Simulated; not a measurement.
# Cd: a trial structure relaxed, part 2 of 3

Aim: relax Cd from this start, Hg type (P2_1/c, No. 14), and see where it ends.

DFT PBE, scalar-relativistic, plane waves, PAW. The steps go on from the part before.

### 3 The relaxation

Contents of input.yaml:

```yaml
crystal:
  lattice:
    - [5.1942206249, 0.0, 0.0]
    - [0.0, 5.645713203, 0.0]
    - [-2.3298908527, 0.0, 5.1362173981]
  atoms:
    - { symbol: Cd, position: [0.0, 0.0, 0.0] }
    - { symbol: Cd, position: [0.0, 0.5, 0.5] }
    - { symbol: Cd, position: [0.425, 0.36, 0.265] }
    - { symbol: Cd, position: [0.575, 0.86, 0.235] }
    - { symbol: Cd, position: [0.575, 0.64, 0.735] }
    - { symbol: Cd, position: [0.425, 0.14, 0.765] }
basis:
  ecutwfc: 420
kpoints:
  mp_grid: { grid: [8, 8, 8] }
hamiltonian:
  xc: pbe
scf:
  occupations: { method: gaussian, width: 0.1 }
output:
  forces: true
  stress: true
  eigenvalues: true
relax:
  adjacent_minimum: "off"
  f_tol: 0.01
  max_steps: 80
  cell: { stress_tol: 0.05 }
```

What it wrote:

```text
Warning: RAYON_NUM_THREADS=4 ignored (pool sized by the plan → 4); use --threads N
Engine: dft, aarch64-unknown-linux-gnu
Pseudopotentials: kind: paw
Pseudopotential: Cd, paw, valence charge 20, recommended cutoff 420 eV (normal), Cd.paw
Functional definition: PBE
  parameter kappa = 0.804
  parameter beta = 0.06672455060314922
  exchange = pbe_x(kappa = kappa, mu = beta*pi^2/3)
  correlation = pbe_c(beta = beta)
Crystal: 6 atoms, lattice volume = 150.620 Å³
Basis set: ecut = 420 eV, 2945 PW (Γ), exchange–correlation on 72×80×80 points (8 copies of the dense FFT grid, shifted against one another)
Bands: 72, of which v1, the nominal top of the filled ones, is band 60 counted from 1 (59 counted from 0)
Symmetry: 4 space group operations
Space group: P21/c (ITA 14), of the structure as read, at distance tolerance 5.3e-5 Å
k-points: 170 of 512
Non-local potential: Cd, projectors of the file, l = 0: 3, l = 1: 2, l = 2: 2, l = 3: 1
PAW form: soft (Blöchl's): semilocal exchange-correlation on the pseudo side does not see the compensation charge
PAW one-centre angular grid: Cd, 590 points (default); XC on 64 Gauss nodes
Initial density: superposition of atomic densities (neutral atoms: chi_scale 0, normalization atom), corrected by the library's trained network
Initial wavefunctions: pseudopotential atomic-orbital guess
Functional: x = pbe(κ = 0.804, μ = 0.2195149727645171), c = pbe(β = 0.06672455060314922)
SCF iter   1: F=—  HF=-49525.755123 eV  |F-HF|=—  |Δ(HF+E_count)|=         —  Δρ=1.30e-3  dr2=2.65e-3  ethr=1.77e-3  ⟨swp⟩=5.8  Hψ=40873  notcnv=0  defer=222
preconditioner: auto → LDOS  [metal: Δε(μ)=0.018 eV  Ē_g=12.404 eV  σ=0.100 eV  W_gap=0.10  n_scr=50 (ndim 8)  ℏωp=25.7 eV  f_vac=0.039  D(μ)=2.37/eV (n_scr^D=12)  β→1.0]
SCF iter   2: F=—  HF=-49525.756730 eV  |F-HF|=—  |Δ(HF+E_count)|=   1.61e-3  Δρ=1.21e-3  dr2=1.79e-3  ethr=2.21e-6  ⟨swp⟩=2.0  Hψ=23652  notcnv=0  defer=281
SCF iter   3: F=—  HF=-49525.756163 eV  |F-HF|=—  |Δ(HF+E_count)|=   5.67e-4  Δρ=3.42e-4  dr2=1.35e-4  ethr=1.49e-6  ⟨swp⟩=2.0  Hψ=20877  notcnv=0  defer=281
SCF iter   4: F=—  HF=-49525.756151 eV  |F-HF|=—  |Δ(HF+E_count)|=   1.19e-5  Δρ=6.33e-5  dr2=9.48e-6  ethr=1.12e-7  ⟨swp⟩=2.0  Hψ=18497  notcnv=0  defer=281
SCF iter   5: F=—  HF=-49525.756164 eV  |F-HF|=—  |Δ(HF+E_count)|=   1.26e-5  Δρ=2.21e-5  dr2=6.86e-7  ethr=7.90e-9  ⟨swp⟩=2.0  Hψ=17489  notcnv=0  defer=281
SCF iter   6: F=-49525.756164 eV  HF=-49525.756164 eV  |F-HF|=3.02e-8  |Δ(HF+E_count)|=   1.22e-7  Δρ=4.49e-6  dr2=2.19e-8  ethr=8.33e-11  ⟨swp⟩=9.1  Hψ=54570  notcnv=0
SCF 1 converged in 6 iterations: F = -49525.756164 eV  dr2 = 2.19e-8
relax step   1: F+E_penalty+E_count = -49525.75616401 eV  Δ(F+E_penalty+E_count) = +0.000e0 eV  max|allowed force component| = 3.267e-1 eV/Å  Δτ_max = 0.0000 Å  P = +2.213 GPa  Ω = 150.620 Å³  (6 SCF iters, dr2 threshold 1.00e-7 eV, accepted)
Crystal: 6 atoms, lattice volume = 156.380 Å³
Basis set: ecut = 420 eV, 3037 PW (Γ), exchange–correlation on 72×80×80 points (8 copies of the dense FFT grid, shifted against one another)
Initial density: handed on by an earlier stage of this run
Initial wavefunctions: those handed on with the density
iter 1 solved again at ethr=2.26e-5 eV; its pass at ethr=3.10e-3 eV (dr2=2.71e-2 eV) is discarded
SCF iter   1: F=—  HF=-49525.968685 eV  |F-HF|=—  |Δ(HF+E_count)|=         —  Δρ=4.53e-3  dr2=2.83e-2  ethr=2.26e-5  ⟨swp⟩=2.1  Hψ=55549  notcnv=0
preconditioner: auto → LDOS  [metal: Δε(μ)=0.016 eV  Ē_g=12.164 eV  σ=0.100 eV  W_gap=0.09  n_scr=52 (ndim 8)  ℏωp=25.2 eV  f_vac=0.027  D(μ)=2.12/eV (n_scr^D=8)  β→1.0]
SCF iter   2: F=—  HF=-49525.971053 eV  |F-HF|=—  |Δ(HF+E_count)|=   2.37e-3  Δρ=4.14e-3  dr2=2.15e-2  ethr=2.26e-5  ⟨swp⟩=2.0  Hψ=23320  notcnv=0
SCF iter   3: F=—  HF=-49525.963670 eV  |F-HF|=—  |Δ(HF+E_count)|=   7.38e-3  Δρ=8.06e-4  dr2=7.52e-4  ethr=1.79e-5  ⟨swp⟩=2.0  Hψ=19837  notcnv=0
SCF iter   4: F=—  HF=-49525.963587 eV  |F-HF|=—  |Δ(HF+E_count)|=   8.26e-5  Δρ=2.23e-4  dr2=6.88e-5  ethr=6.27e-7  ⟨swp⟩=2.0  Hψ=19285  notcnv=0
SCF iter   5: F=—  HF=-49525.963607 eV  |F-HF|=—  |Δ(HF+E_count)|=   2.03e-5  Δρ=4.10e-5  dr2=1.62e-6  ethr=5.73e-8  ⟨swp⟩=2.0  Hψ=17928  notcnv=0
SCF iter   6: F=-49525.963610 eV  HF=-49525.963610 eV  |F-HF|=8.13e-8  |Δ(HF+E_count)|=   2.76e-6  Δρ=1.15e-5  dr2=1.74e-7  ethr=5.00e-10  ⟨swp⟩=6.5  Hψ=50299  notcnv=0
SCF 2 converged in 6 iterations: F = -49525.963610 eV  dr2 = 1.74e-7
relax step   2: F+E_penalty+E_count = -49525.96361005 eV  Δ(F+E_penalty+E_count) = -2.074e-1 eV  max|allowed force component| = 1.530e-1 eV/Å  Δτ_max = 0.1328 Å  P = -0.300 GPa  Ω = 156.380 Å³  energy of the carried Pulay correction = -1.996e-3 eV  (6 SCF iters, dr2 threshold 6.00e-7 eV, accepted)
Crystal: 6 atoms, lattice volume = 154.292 Å³
Basis set: ecut = 420 eV, 3009 PW (Γ), exchange–correlation on 72×80×80 points (8 copies of the dense FFT grid, shifted against one another)
iter 1 solved again at ethr=2.81e-5 eV; its pass at ethr=3.10e-3 eV (dr2=3.38e-2 eV) is discarded
SCF iter   1: F=—  HF=-49526.144157 eV  |F-HF|=—  |Δ(HF+E_count)|=         —  Δρ=5.19e-3  dr2=3.33e-2  ethr=2.81e-5  ⟨swp⟩=2.0  Hψ=55546  notcnv=0
preconditioner: auto → Kerker (q_TF=auto, 2.616 Å⁻¹)  [metal: Δε(μ)=0.016 eV  Ē_g=12.095 eV  σ=0.100 eV  W_gap=0.09  n_scr=48 (ndim 8)  ℏωp=25.4 eV  f_vac=0.002  D(μ)=2.43/eV (n_scr^D=12)]
SCF iter   2: F=—  HF=-49526.142249 eV  |F-HF|=—  |Δ(HF+E_count)|=   1.91e-3  Δρ=3.14e-3  dr2=1.39e-2  ethr=2.77e-5  ⟨swp⟩=1.0  Hψ=12240  notcnv=0
SCF iter   3: F=—  HF=-49526.141898 eV  |F-HF|=—  |Δ(HF+E_count)|=   3.51e-4  Δρ=5.76e-4  dr2=3.42e-4  ethr=1.16e-5  ⟨swp⟩=2.0  Hψ=18375  notcnv=0
SCF iter   4: F=—  HF=-49526.142052 eV  |F-HF|=—  |Δ(HF+E_count)|=   1.53e-4  Δρ=1.91e-4  dr2=5.34e-5  ethr=2.85e-7  ⟨swp⟩=2.0  Hψ=18464  notcnv=0
SCF iter   5: F=—  HF=-49526.142053 eV  |F-HF|=—  |Δ(HF+E_count)|=   1.82e-6  Δρ=6.48e-5  dr2=7.31e-6  ethr=4.45e-8  ⟨swp⟩=2.0  Hψ=18441  notcnv=0
SCF iter   6: F=—  HF=-49526.142056 eV  |F-HF|=—  |Δ(HF+E_count)|=   2.25e-6  Δρ=2.22e-5  dr2=8.28e-7  ethr=6.09e-9  ⟨swp⟩=2.2  Hψ=18006  notcnv=0
SCF iter   7: F=-49526.142056 eV  HF=-49526.142056 eV  |F-HF|=2.20e-9  |Δ(HF+E_count)|=   1.72e-7  Δρ=5.43e-6  dr2=8.13e-8  ethr=5.00e-10  ⟨swp⟩=5.4  Hψ=40881  notcnv=0
SCF 3 converged in 7 iterations: F = -49526.142056 eV  dr2 = 8.13e-8
relax step   3: F+E_penalty+E_count = -49526.14205581 eV  Δ(F+E_penalty+E_count) = -1.784e-1 eV  max|allowed force component| = 1.411e-1 eV/Å  Δτ_max = 0.1951 Å  P = -0.999 GPa  Ω = 154.292 Å³  energy of the carried Pulay correction = -1.287e-3 eV  (7 SCF iters, dr2 threshold 6.00e-7 eV, accepted)
[... from here on, the SCF cycles and remarks between the steps are left out ...]
relax step   4: F+E_penalty+E_count = -49526.30721023 eV  Δ(F+E_penalty+E_count) = -1.652e-1 eV  max|allowed force component| = 9.400e-2 eV/Å  Δτ_max = 0.1951 Å  P = -0.887 GPa  Ω = 149.426 Å³  energy of the carried Pulay correction = +4.298e-4 eV  (6 SCF iters, dr2 threshold 6.00e-7 eV, accepted)
relax step   5: F+E_penalty+E_count = -49526.45799110 eV  Δ(F+E_penalty+E_count) = -1.508e-1 eV  max|allowed force component| = 6.973e-2 eV/Å  Δτ_max = 0.2000 Å  P = -0.007 GPa  Ω = 141.707 Å³  energy of the carried Pulay correction = +3.354e-3 eV  (6 SCF iters, dr2 threshold 6.00e-7 eV, accepted)
relax step   6: F+E_penalty+E_count = -49526.53331444 eV  Δ(F+E_penalty+E_count) = -7.532e-2 eV  max|allowed force component| = 1.668e-1 eV/Å  Δτ_max = 0.1533 Å  P = +0.795 GPa  Ω = 136.791 Å³  energy of the carried Pulay correction = +5.358e-3 eV  (6 SCF iters, dr2 threshold 6.00e-7 eV, accepted)
relax step   7: F+E_penalty+E_count = -49526.66902988 eV  Δ(F+E_penalty+E_count) = -1.357e-1 eV  max|allowed force component| = 1.282e-2 eV/Å  Δτ_max = 0.1154 Å  P = -0.663 GPa  Ω = 141.843 Å³  energy of the carried Pulay correction = +3.300e-3 eV  (6 SCF iters, dr2 threshold 6.00e-7 eV, accepted)
relax step   8: F+E_penalty+E_count = -49526.67680266 eV  Δ(F+E_penalty+E_count) = -7.773e-3 eV  max|allowed force component| = 6.265e-2 eV/Å  Δτ_max = 0.0923 Å  P = +0.804 GPa  Ω = 140.126 Å³  energy of the carried Pulay correction = +3.986e-3 eV  (6 SCF iters, dr2 threshold 6.00e-7 eV, accepted)
relax step   9: F+E_penalty+E_count = -49526.70858450 eV  Δ(F+E_penalty+E_count) = -3.178e-2 eV  max|allowed force component| = 4.597e-2 eV/Å  Δτ_max = 0.0471 Å  P = -0.190 GPa  Ω = 140.701 Å³  energy of the carried Pulay correction = +3.754e-3 eV  (6 SCF iters, dr2 threshold 6.00e-7 eV, accepted)
relax step  10: F+E_penalty+E_count = -49526.71925939 eV  Δ(F+E_penalty+E_count) = -1.067e-2 eV  max|allowed force component| = 2.965e-3 eV/Å  Δτ_max = 0.0199 Å  P = -0.248 GPa  Ω = 140.558 Å³  energy of the carried Pulay correction = +3.812e-3 eV  (5 SCF iters, dr2 threshold 6.00e-7 eV, accepted)
relax step  11: F+E_penalty+E_count = -49526.72064042 eV  Δ(F+E_penalty+E_count) = -1.381e-3 eV  max|allowed force component| = 1.129e-3 eV/Å  Δτ_max = 0.0052 Å  P = +0.053 GPa  Ω = 139.720 Å³  energy of the carried Pulay correction = +4.150e-3 eV  (5 SCF iters, dr2 threshold 3.74e-7 eV, accepted)
relax step  12: F+E_penalty+E_count = -49526.72061201 eV  Δ(F+E_penalty+E_count) = +2.841e-5 eV  max|allowed force component| = 2.695e-4 eV/Å  Δτ_max = 0.0028 Å  P = +0.002 GPa  Ω = 139.885 Å³  energy of the carried Pulay correction = +4.083e-3 eV  (5 SCF iters, dr2 threshold 1.08e-8 eV, accepted)
Initial wavefunctions: pseudopotential atomic-orbital guess (no wavefunctions were taken with the density)
iter 1 solved again at ethr=1.18e-8 eV; its pass at ethr=3.10e-3 eV (dr2=1.42e-5 eV) is discarded
SCF iter   1: F=—  HF=-49526.717509 eV  |F-HF|=—  |Δ(HF+E_count)|=         —  Δρ=2.42e-4  dr2=1.16e-5  ethr=1.18e-8  ⟨swp⟩=3.1  Hψ=71581  notcnv=0  defer=1
preconditioner: auto → Kerker (q_TF=auto, 2.659 Å⁻¹)  [metal: Δε(μ)=0.014 eV  Ē_g=12.492 eV  σ=0.100 eV  W_gap=0.08  n_scr=52 (ndim 8)  ℏωp=26.6 eV  f_vac=0.000  D(μ)=2.08/eV (n_scr^D=8)]
SCF iter   2: F=—  HF=-49526.717559 eV  |F-HF|=—  |Δ(HF+E_count)|=   4.97e-5  Δρ=1.25e-4  dr2=3.24e-6  ethr=9.63e-9  ⟨swp⟩=2.0  Hψ=17408  notcnv=0
SCF iter   3: F=—  HF=-49526.717568 eV  |F-HF|=—  |Δ(HF+E_count)|=   9.65e-6  Δρ=2.27e-5  dr2=1.25e-7  ethr=2.70e-9  ⟨swp⟩=2.0  Hψ=18340  notcnv=0
SCF iter   4: F=—  HF=-49526.717569 eV  |F-HF|=—  |Δ(HF+E_count)|=   2.04e-7  Δρ=2.41e-6  dr2=3.45e-9  ethr=1.04e-10  ⟨swp⟩=2.0  Hψ=18374  notcnv=0
SCF iter   5: F=—  HF=-49526.717569 eV  |F-HF|=—  |Δ(HF+E_count)|=   2.95e-9  Δρ=3.38e-7  dr2=2.04e-10  ethr=2.88e-12  ⟨swp⟩=2.0  Hψ=21057  notcnv=0
SCF iter   6: F=-49526.717569 eV  HF=-49526.717569 eV  |F-HF|=2.18e-11  |Δ(HF+E_count)|=  2.18e-11  Δρ=1.18e-7  dr2=2.88e-11  ethr=1.00e-12  ⟨swp⟩=4.5  Hψ=35512  notcnv=0
SCF 13 converged in 6 iterations: F = -49526.717569 eV  dr2 = 2.88e-11
relax step  13: F+E_penalty+E_count = -49526.71756865 eV  Δ(F+E_penalty+E_count) = +3.043e-3 eV  max|allowed force component| = 2.695e-4 eV/Å  Δτ_max = 0.0000 Å  P = -0.019 GPa  Ω = 139.885 Å³  stress off target by 3.23e-2 GPa  SCF on the basis re-selected at this cell (its energy is not comparable with the rows above)  (6 SCF iters)
basis re-selected at this cell: Δ(F+E_penalty+E_count) = +3.043e-3 eV, ΔP = -0.022 GPa vs the last step (what re-selecting the basis moved, of the pressure what is left beyond the Pulay correction that the steps carried, after the strain that the cell walked since its last selection, with what the two solves' SCF thresholds leave and, on support functions, any second-order correction that the steps lacked; it is no measure of the basis error at this ecutwfc). This SCF's stress stands 3.23e-2 GPa from its target on what of the cell is left free (relax.cell.stress_tol is 5.00e-2 GPa) and its largest allowed force component is 2.70e-4 eV/Å (relax.f_tol is 1.00e-2 eV/Å): within both
SCF converged after 6 iterations
Free energy (F): -49526.717569 eV
Harris-Foulkes:  -49526.717569 eV  (|F-HF|=2.18e-11)
Internal energy: -49526.707145 eV  (E = F + TS)
E sigma→0 (E₀):  -49526.712357 eV
Entropy (-TS):   -0.010424 eV (-1.737 meV/atom)
Fermi energy:    13.204906 eV
--- Per-component energies (eV) ---
  E_band       = -2518.132811
  E_kinetic    = 3027.505234
  E_local      = -18448.544010  (includes V_loc(G=0)·N_el)
  E_nonlocal   = 192.147748
  E_hartree    = 8636.426132
  E_xc         = -1061.849284
  E_vxc        = -1331.734503  (∫ρ·V_xc dr)
  E_paw        = -24492.505507  (= ΣΔE_a)
  E_vpaw       = -3230.360097  (= ΣTr[D̂ρ^β])
  E_aug_tail   = 0.000077  (compensation charges beyond the density's cutoff)
  E_ewald      = -17379.887535
  E_smearing   = -0.010424  (= −TS)
  E_closure    = -0.000000  (closes the sum)
  Σ components = -49526.717569   (vs F -49526.717569, Δ=0.00e0)
--- Forces (eV/Å), atoms counted from 1 ---
  atom   1  Cd    -0.00000000     0.00000000     0.00000000
  atom   2  Cd    -0.00000000     0.00000000     0.00000000
  atom   3  Cd    -0.00015831     0.00026954    -0.00019150
  atom   4  Cd     0.00015831     0.00026954     0.00019150
  atom   5  Cd     0.00015831    -0.00026954     0.00019150
  atom   6  Cd    -0.00015831    -0.00026954    -0.00019150
  max |Σ_I F_I| component: 5.42e-20 eV/Å
--- Stress (GPa, compression-positive) ---
       -0.022382       0.000000      -0.006143
        0.000000      -0.007131       0.000000
       -0.006143       0.000000      -0.028507
  P = ⅓ Tr σ = -0.0193 GPa (-0.193 kbar)
--- Band table (eV; the first three rows and the last of 170) ---
  k-point 0: bands = ["-89.6799", "-89.6786", "-89.6765", "-89.6765", "-89.6759", "-89.6759", "-50.7417", "-50.7376", "-50.7376", "-50.7354", "-50.7354", "-50.7344", "-50.7344", "-50.7329", "-50.7329", "-50.7317", "-50.7316", "-50.7215", "-50.7214", "-50.7200", "-50.7181", "-50.7166", "-50.7032", "-50.6990", "3.6708", "3.8701", "4.0189", "4.1126", "4.1127", "4.1280", "4.1281", "4.1942", "4.2899", "4.2899", "4.2943", "4.2944", "4.3925", "4.3925", "4.3960", "4.3960", "4.3989", "4.3989", "4.4229", "4.5181", "4.5588", "4.6039", "4.6232", "4.6233", "4.7358", "4.7359", "4.8235", "4.8236", "4.8459", "4.9554", "5.0585", "10.5205", "10.6702", "12.3348", "12.3349", "13.6060", "13.6062", "14.1303", "14.1304", "17.3355", "17.3355", "17.3800", "17.3801", "17.4559", "17.4561", "18.5224", "18.5227", "19.9121"]
  k-point 1: bands = ["-89.6797", "-89.6785", "-89.6768", "-89.6763", "-89.6761", "-89.6758", "-50.7419", "-50.7414", "-50.7404", "-50.7364", "-50.7357", "-50.7332", "-50.7312", "-50.7312", "-50.7303", "-50.7303", "-50.7295", "-50.7225", "-50.7206", "-50.7199", "-50.7191", "-50.7176", "-50.7041", "-50.6999", "3.6970", "3.8929", "4.0302", "4.0667", "4.0715", "4.0966", "4.1630", "4.1750", "4.1777", "4.2161", "4.2165", "4.2270", "4.3474", "4.4107", "4.4404", "4.4501", "4.4567", "4.4943", "4.5291", "4.5464", "4.5652", "4.5812", "4.6118", "4.6213", "4.6377", "4.8058", "4.8324", "4.8789", "4.9160", "5.0360", "5.0693", "10.5935", "10.8339", "11.0581", "12.0968", "13.1555", "14.0053", "15.1133", "15.2996", "15.5920", "16.5000", "16.6600", "17.5538", "17.7289", "18.3148", "19.0351", "19.3024", "19.7365"]
  k-point 2: bands = ["-89.6794", "-89.6782", "-89.6772", "-89.6764", "-89.6761", "-89.6758", "-50.7454", "-50.7444", "-50.7407", "-50.7364", "-50.7352", "-50.7348", "-50.7289", "-50.7278", "-50.7272", "-50.7258", "-50.7237", "-50.7234", "-50.7220", "-50.7204", "-50.7200", "-50.7198", "-50.7066", "-50.7026", "3.7628", "3.9135", "3.9374", "4.0021", "4.0431", "4.0490", "4.0687", "4.0827", "4.0931", "4.1384", "4.2227", "4.2529", "4.4210", "4.4263", "4.4526", "4.4595", "4.5088", "4.5135", "4.5232", "4.5526", "4.5916", "4.6064", "4.6370", "4.6504", "4.6790", "4.7972", "4.9008", "4.9795", "4.9946", "5.0198", "5.4361", "9.5163", "10.8239", "11.3036", "11.6875", "12.3774", "14.0714", "15.0957", "15.2713", "16.2133", "16.6832", "16.6833", "17.3074", "17.6180", "18.3463", "19.5117", "21.1748", "21.2777"]
  k-point 169: bands = ["-89.6778", "-89.6778", "-89.6778", "-89.6778", "-89.6759", "-89.6759", "-50.7495", "-50.7495", "-50.7306", "-50.7306", "-50.7306", "-50.7306", "-50.7287", "-50.7287", "-50.7287", "-50.7287", "-50.7262", "-50.7262", "-50.7228", "-50.7228", "-50.7128", "-50.7128", "-50.7128", "-50.7128", "3.7325", "3.7325", "3.7713", "3.7713", "4.0150", "4.0150", "4.0151", "4.0151", "4.1670", "4.1670", "4.1671", "4.1671", "4.3355", "4.3355", "4.3355", "4.3355", "4.6245", "4.6245", "4.6522", "4.6522", "4.6522", "4.6522", "4.8519", "4.8519", "4.8520", "4.8520", "4.9821", "4.9821", "5.1628", "5.1628", "8.3181", "8.3181", "8.3182", "8.3182", "12.0475", "12.0475", "13.6770", "13.6770", "18.5651", "18.5651", "18.5653", "18.5653", "19.6788", "19.6788", "19.6789", "19.6789", "21.0690", "21.0690"]
--- Relaxed structure (12 steps of the walk, 12 accepted, 1 SCFs on fresh bases) ---
  F+E_penalty+E_count = -49526.71756865 eV   max|allowed force component| = 2.695e-4 eV/Å   (the final SCF, on the basis selected at the relaxed cell)
  cell:  # Å, volume = 139.8846 Å³
    - [5.208168112095625, -3.572457144045187e-33, -0.3412543517010112]
    - [-5.517396306028657e-33, 5.6761488565592675, 6.539273142364375e-33]
    - [-2.6735906664239653, 7.551579873734577e-33, 4.90703479567144]
  atoms:
    - { symbol: Cd, position: [-1.253276097554988e-18, -1.4082925656470615e-18, -1.8012980801718864e-18] }
    - { symbol: Cd, position: [0.0, 0.5000000000000001, 0.5] }
    - { symbol: Cd, position: [0.33334137268809905, 0.4998434304325333, 0.16667853595851767] }
    - { symbol: Cd, position: [0.666658627311901, 0.9998434304325334, 0.3333214640414825] }
    - { symbol: Cd, position: [0.6666586273119008, 0.5001565695674668, 0.8333214640414826] }
    - { symbol: Cd, position: [0.33334137268809916, 0.00015656956746667124, 0.6666785359585178] }
```

It took 5.7 min on 4 threads of an Arm CPU, shared host; peak memory 1.4 GiB.

The steps of the relaxation:

```csv
step,E - E(step 1) (eV/cell),largest force component (eV/Å),pressure (GPa),volume (Å³)
1,0.0000,0.3267,2.21,150.62
2,-0.2074,0.1530,-0.30,156.38
3,-0.3859,0.1411,-1.00,154.29
4,-0.5510,0.0940,-0.89,149.43
5,-0.7018,0.0697,-0.01,141.71
6,-0.7772,0.1668,0.79,136.79
7,-0.9129,0.0128,-0.66,141.84
8,-0.9206,0.0626,0.80,140.13
9,-0.9524,0.0460,-0.19,140.70
10,-0.9631,0.0030,-0.25,140.56
11,-0.9645,0.0011,0.05,139.72
12,-0.9644,0.0003,0.00,139.88
13,-0.9614,0.0003,-0.02,139.88
```

Step 1 is the start. Step 13 repeats the geometry before it on a plane-wave basis chosen anew for that cell, so its energy need not be comparable with the rows above.

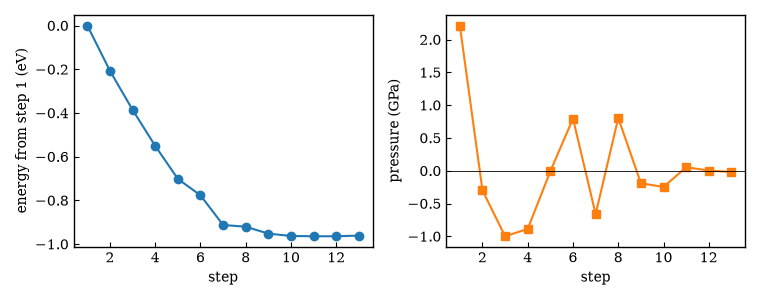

Energy and pressure along the relaxation.

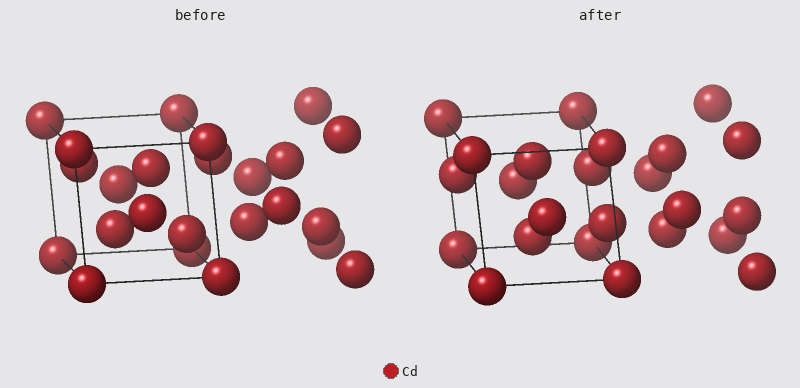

Before and after, at one scale.

|  | before | after | change |
| --- | --- | --- | --- |
| a (Å) | 5.194 | 5.219 | +0.5 % |
| b (Å) | 5.646 | 5.676 | +0.5 % |
| c (Å) | 5.640 | 5.588 | -0.9 % |
| β (°) | 114.40 | 122.33 | +6.9 % |
| volume (Å³/atom) | 25.10 | 23.31 | -7.1 % |
| shortest distance (Å) | 2.834 | 2.940 | +3.7 % |
| space group (0.01 Å) | P2_1/c | Fmmm | changed |

The run keeps the 4 symmetry operations of the start, so it could not have lowered the symmetry.

(Continued in part 3 of 3.)
